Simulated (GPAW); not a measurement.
## Property calculation of GeH$_{2}$F

- system: GeH$_{2}$F, multiplicity 2, SMILES [F][GeH2]
- method: HSE06/plane waves, UKS, dispersion D3(BJ), scalar-relativistic datasets (GPAW 26.7.0)

The run did not end well. The geometry comes from this level: PBE0-D4/def2-TZVP.

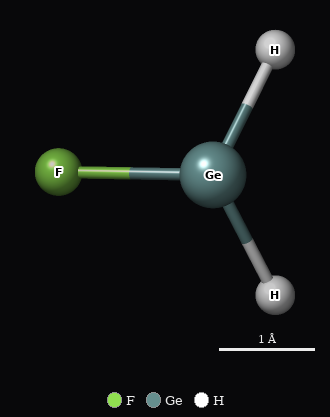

Figure 1. The structure as given in the input (ball-and-stick view, seen on its broad side). Sticks mark near contacts.

The input (run.py):
```python
import numpy as np
from ase.calculators.mixing import SumCalculator
from ase.io import read
from ase.units import Debye
from dftd3.ase import DFTD3
from gpaw import GPAW, PW

atoms = read("run.sdf")
atoms.center(vacuum=2.5)
atoms.set_initial_magnetic_moments([0.5, 0.5, 0.0, 0.0])

calculator = GPAW(mode=PW(400),
                  symmetry="off",
                  xc="HSE06",
                  maxiter=60,
                  occupations={"name": "fermi-dirac", "width": 0.0, "fixmagmom": True},
                  mixer={"name": "msr1", "beta": 0.05, "nmaxold": 1, "weight": 50.0},
                  txt="-")
atoms.calc = SumCalculator([DFTD3(method="HSE06", damping="d3bj"), calculator])

energy = atoms.get_potential_energy()
print(f"Energy = {energy:.5f} eV")
dipole = calculator.get_dipole_moment(atoms) / Debye
print(f"Dipole                  {np.linalg.norm(dipole):.3f} D")
```

File run.sdf:
```

     RDKit          3D

  4  3  0  0  0  0  0  0  0  0999 V2000
    0.1382   -0.5854    1.4420 F   0  0  0  0  0  0  0  0  0  0  0  0
    0.3057   -0.2232   -0.2571 Ge  0  0  0  0  0  3  0  0  0  0  0  0
   -1.0788   -0.5278   -0.8820 H   0  0  0  0  0  0  0  0  0  0  0  0
    0.6904    1.2760   -0.3231 H   0  0  0  0  0  0  0  0  0  0  0  0
  2  1  1  0
  3  2  1  0
  4  2  1  0
M  RAD  1   2   2
M  END
$$$$
```

Machine: 1 thread of Intel Xeon @ 2.50GHz (Skylake/Cascade Lake), 12 GiB of memory available, shared host.

Run as:
```bash
python3 run.py
```

Log:
```
__  _  _
 | _ |_)|_||  |
 |__||  | ||/\| - 26.7.0

units:  Angstrom and eV
cores:  1
OpenMP: False

Versions:
  Python: 3.12.14
  ASE:    3.29.0
  Numpy:  2.5.5
  Scipy:  1.18.1
  Libxc:  7.0.0

        _gpaw.cpython-312-x86_64-linux-gnu.so

Input parameters:
  mode=PW(ecut=400.0),
  maxiter=60,
  mixer=MSR1(name='msr1', nmaxold=1, beta=0.05, reg=0.005, gb_scale=1.0, max_A=0.75, trust_scale=1.0, soft_lim=4.0, hard_lim=6.0, weight=50.0, sigma=0.015, g_ss=None),
  occupations=Occupations(name='fermi-dirac', width=0.0, fixmagmom=True),
  symmetry=Symmetry(point_group=False, time_reversal=False),
  xc=XC(name='HSE06')

Diagonalizing LCAO Hamiltonian
Converting LCAO to pw mode
     .----------------.
    /|                |
   / |                |
  /  |                |
 *   |                |
 |   |                |
 |   |      F         |
 |   |      GeH       |
 |   |   H            |
 |   .----------------.
 |  /                /
 | /                /
 |/                /
 *----------------*

Atoms  # Å, Bohr magnetons
|   | symbol |        x |        y |        z |    initial magnetic moments |
|---|--------|----------|----------|----------|-----------------------------|
| 0 |      F | 3.717000 | 2.500000 | 4.824000 | ( 0.0000,  0.0000,  0.5000) |
| 1 |     Ge | 3.884500 | 2.862200 | 3.124900 | ( 0.0000,  0.0000,  0.5000) |
| 2 |      H | 2.500000 | 2.557600 | 2.500000 | ( 0.0000,  0.0000,  0.0000) |
| 3 |      H | 4.269200 | 4.361400 | 3.058900 | ( 0.0000,  0.0000,  0.0000) |

Unit cell  # Å
| periodic |        x |        y |        z |  lengths |    angles |
|----------|----------|----------|----------|----------|-----------|
|       no | 6.769200 | 0.000000 | 0.000000 | 6.769200 | 90.000000 |
|       no | 0.000000 | 6.861400 | 0.000000 | 6.861400 | 90.000000 |
|       no | 0.000000 | 0.000000 | 7.324000 | 7.324000 | 90.000000 |

Number of symmetries: 1
Symmetry operations  # r_c * U_cc + t_c -> r_c
|   | kind |            matrix            |
|---|------|------------------------------|
| 0 |  E   |  1, 0, 0,  0, 1, 0,  0, 0, 1 |

BZ-sampling:
  Number of BZ points: 1
  Number of IBZ points: 1

  Monkhorst-Pack size: [1, 1, 1]
  Monkhorst-Pack shift: [0, 0, 0]

K-points  # in reciprocal-cell coordinates
|   |                                coordinates |     weight |
|---|--------------------------------------------|------------|
| 0 | (  0.00000000,   0.00000000,   0.00000000) | 1.00000000 |

Plane wave coefficients: 3092
Cutoff: 400.0 eV

Spin-components: 2 (collinear spins)
Bands:           10
Projectors:      16
Spin-degeneracy: 1
Datatype:        float64

  Storage: CPU
  Wave functions: 989_440 bytes (989_440 per core)
  Projectors: 1_286_272 bytes (1_286_272 per core)

Parallelization:
  kpt:    1
  domain: 1
  band:   1

Density:
  Valence electrons: 13.0
  Components: 2
  Grid points: [32 32 35]
  Charge: 0.0  # |e|

Potential:
  Grid points: [32 32 35]

species:
  F:
    name:    Fluorine
    Z:       9.0
    valence: 7
    core:    2
    charge:  0.0  # [|e|]
    file:    F.PBE.gz
    compensation charges:
      type: gauss
      rc: 0.20  # [Å]
      lmax: 2
    cutoffs:
      filter: 1.14  # [Å]
      core: 0.74  # [Å]
    projectors
    | kind |    occ | energy [eV] | rcut [Å] |
    |------|--------|-------------|----------|
    |   2s |  2.000 |     -29.898 |    0.635 |
    |   2p |  5.000 |     -11.110 |    0.635 |
    |    s |        |      -2.687 |    0.635 |
    |    p |        |      16.102 |    0.635 |
    |    d |        |       0.000 |    0.635 |

    Using partial waves for F as LCAO basis

  Ge:
    name:    Germanium
    Z:       32.0
    valence: 4
    core:    28
    charge:  0.0  # [|e|]
    file:    Ge.PBE.gz
    compensation charges:
      type: gauss
      rc: 0.32  # [Å]
      lmax: 2
    cutoffs:
      filter: 1.77  # [Å]
      core: 3.42  # [Å]
    projectors
    | kind |    occ | energy [eV] | rcut [Å] |
    |------|--------|-------------|----------|
    |   4s |  2.000 |     -11.726 |    1.005 |
    |   4p |  2.000 |      -3.896 |    1.005 |
    |    s |        |      15.485 |    1.005 |
    |    p |        |      23.315 |    1.005 |
    |    d |        |       0.000 |    1.005 |

    Using partial waves for Ge as LCAO basis

  H:
    name:    Hydrogen
    Z:       1.0
    valence: 1
    core:    0
    charge:  0.0  # [|e|]
    file:    H.PBE.gz
    compensation charges:
      type: gauss
      rc: 0.15  # [Å]
      lmax: 2
    cutoffs:
      filter: 0.85  # [Å]
      core: 0.53  # [Å]
    projectors
    | kind |    occ | energy [eV] | rcut [Å] |
    |------|--------|-------------|----------|
    |   1s |  1.000 |      -6.494 |    0.476 |
    |    s |        |      20.717 |    0.476 |
    |    p |        |       0.000 |    0.476 |

    Using partial waves for H as LCAO basis

Reference energy: -59836.698962  # eV

eigensolver:
  PPCG
  Converge bands: occupied
  niter=2

density mixing:
  MSR1-Mixer
  Pratt-step length: 0.05
  Maximum mixing coefficient: 0.75
  Old densities: 1
  SVD Regularization: 0.005
  Good broyden scale: 1.0
  Trust region scale: 1.0
  Backstep threshold: 4.0
  History deletion threshold: 6.0
  Fourier metric: weight=50.0, sigma=0.015

occupation numbers:
  Fixed magnetic moment: 1.000
  # Zero width

poisson solver:
  ecut: 3200.0  # eV

xc functional:
  name: HYB_GGA_XC_HSE06 with 2 nearest neighbor stencil

Initialization done in: 1.238 s

convergence criteria:
- Maximum [total energy] change in last 3 cyles: 0.0005 eV / valence electron
- Maximum integral of absolute [dens]ity change: 0.0001 electrons / valence electron
- Maximum integral of absolute [eigenst]ate change: 4e-08 eV^2 / valence electron
maximum number of iterations: 60

IBZ(<points: 1, symmetries: 1>)
Occupied bands: 7
Transforming wave functions from IBZ to BZ: 0.004 seconds
Distributing wave functions and iFFT-ing to real space: 0.016 seconds
SCF iterations
|iter     |     time |      energy | eigst |  dens |  magmom |
|---------|----------|-------------|-------|-------|---------|
|iter:   1| 00:00:02 | -616.695553 | +0.23 |       |  +0.9925|
|iter:   2| 00:00:05 |  -27.920216 | -0.37 | -0.49 |  +0.9929|
|iter:   3| 00:00:07 |  -27.977988 | -1.32 | -0.58 |  +0.9932|
|iter:   4| 00:00:10 |  -27.869811 | -2.23 | -0.62 |  +0.9936|
|iter:   5| 00:00:13 |  -27.775606 | -2.71 | -0.66 |  +0.9939|
|iter:   6| 00:00:15 |  -27.700134 | -2.92 | -0.69 |  +0.9942|
|iter:   7| 00:00:18 |  -27.639683 | -3.09 | -0.71 |  +0.9945|
|iter:   8| 00:00:21 |  -27.590966 | -3.22 | -0.74 |  +0.9948|
|iter:   9| 00:00:23 |  -27.551453 | -3.36 | -0.77 |  +0.9950|
|iter:  10| 00:00:26 |  -27.519209 | -3.47 | -0.79 |  +0.9953|
|iter:  11| 00:00:29 |  -27.492781 | -3.58 | -0.82 |  +0.9955|
|iter:  12| 00:00:32 |  -27.471021 | -3.66 | -0.84 |  +0.9957|
|iter:  13| 00:00:34 |  -27.453041 | -3.75 | -0.87 |  +0.9959|
|iter:  14| 00:00:37 |  -27.438144 | -3.83 | -0.89 |  +0.9962|
|iter:  15| 00:00:40 |  -27.425785 | -3.91 | -0.92 |  +0.9963|
|iter:  16| 00:00:42 |  -27.415523 | -3.99 | -0.94 |  +0.9965|
|iter:  17| 00:00:45 |  -27.406979 | -4.08 | -0.97 |  +0.9967|
|iter:  18| 00:00:48 |  -27.399879 | -4.16 | -0.99 |  +0.9969|
|iter:  19| 00:00:50 |  -27.393976 | -4.25 | -1.02 |  +0.9970|
|iter:  20| 00:00:53 |  -27.389071 | -4.33 | -1.04 |  +0.9972|
|iter:  21| 00:00:56 |  -27.385002 | -4.42 | -1.06 |  +0.9973|
|iter:  22| 00:00:59 |  -27.381626 | -4.49 | -1.09 |  +0.9974|
|iter:  23| 00:01:01 |  -27.378834c| -4.57 | -1.11 |  +0.9976|
|iter:  24| 00:01:04 |  -27.376533c| -4.64 | -1.14 |  +0.9977|
|iter:  25| 00:01:07 |  -27.374648c| -4.71 | -1.16 |  +0.9978|
|iter:  26| 00:01:09 |  -27.373100c| -4.78 | -1.18 |  +0.9979|
|iter:  27| 00:01:12 |  -27.371843c| -4.85 | -1.21 |  +0.9980|
|iter:  28| 00:01:15 |  -27.370815c| -4.91 | -1.23 |  +0.9981|
|iter:  29| 00:01:17 |  -27.369988c| -4.98 | -1.25 |  +0.9982|
|iter:  30| 00:01:20 |  -27.369333c| -5.04 | -1.28 |  +0.9983|
|iter:  31| 00:01:23 |  -27.368822c| -5.10 | -1.30 |  +0.9984|
|iter:  32| 00:01:25 |  -27.368418c| -5.17 | -1.32 |  +0.9985|
|iter:  33| 00:01:28 |  -27.368107c| -5.23 | -1.35 |  +0.9985|
|iter:  34| 00:01:31 |  -27.367881c| -5.29 | -1.37 |  +0.9986|
|iter:  35| 00:01:33 |  -27.367713c| -5.35 | -1.39 |  +0.9987|
|iter:  36| 00:01:36 |  -27.367600c| -5.41 | -1.42 |  +0.9988|
|iter:  37| 00:01:39 |  -27.367527c| -5.47 | -1.44 |  +0.9988|
|iter:  38| 00:01:41 |  -27.367490c| -5.52 | -1.46 |  +0.9989|
|iter:  39| 00:01:44 |  -27.367482c| -5.58 | -1.49 |  +0.9989|
|iter:  40| 00:01:47 |  -27.367494c| -5.64 | -1.51 |  +0.9990|
|iter:  41| 00:01:49 |  -27.367524c| -5.70 | -1.53 |  +0.9990|
|iter:  42| 00:01:52 |  -27.367566c| -5.75 | -1.55 |  +0.9991|
|iter:  43| 00:01:55 |  -27.367616c| -5.81 | -1.58 |  +0.9991|
|iter:  44| 00:01:57 |  -27.367669c| -5.86 | -1.60 |  +0.9992|
|iter:  45| 00:02:00 |  -27.367733c| -5.92 | -1.62 |  +0.9992|
|iter:  46| 00:02:03 |  -27.367799c| -5.97 | -1.65 |  +0.9993|
|iter:  47| 00:02:05 |  -27.367868c| -6.03 | -1.67 |  +0.9993|
|iter:  48| 00:02:08 |  -27.367939c| -6.08 | -1.69 |  +0.9993|
|iter:  49| 00:02:11 |  -27.368008c| -6.13 | -1.71 |  +0.9994|
|iter:  50| 00:02:14 |  -27.368077c| -6.18 | -1.74 |  +0.9994|
|iter:  51| 00:02:16 |  -27.368142c| -6.24 | -1.76 |  +0.9994|
|iter:  52| 00:02:19 |  -27.368206c| -6.29 | -1.78 |  +0.9995|
|iter:  53| 00:02:21 |  -27.368267c| -6.34 | -1.80 |  +0.9995|
|iter:  54| 00:02:24 |  -27.368326c| -6.39 | -1.83 |  +0.9995|
|iter:  55| 00:02:27 |  -27.368382c| -6.44 | -1.85 |  +0.9995|
|iter:  56| 00:02:30 |  -27.368436c| -6.49 | -1.87 |  +0.9996|
|iter:  57| 00:02:32 |  -27.368489c| -6.54 | -1.89 |  +0.9996|
|iter:  58| 00:02:35 |  -27.368535c| -6.59 | -1.92 |  +0.9996|
|iter:  59| 00:02:38 |  -27.368583c| -6.64 | -1.94 |  +0.9996|
|iter:  60| 00:02:40 |  -27.368622c| -6.69 | -1.96 |  +0.9996|
gpaw.KohnShamConvergenceError
```

What the run reported:

```csv
quantity,value
outcome,not converged
wall time,2.7 min
peak memory,0.21 GiB
```

Diagnosis:

Settings noted for this run: mixer set to msr1; beta set to 0.05; nmaxold set to 1; weight set to 50.0; vacuum set to 2.5 (from 4.5). The run did not converge. Its last values aren't those of a finished run.
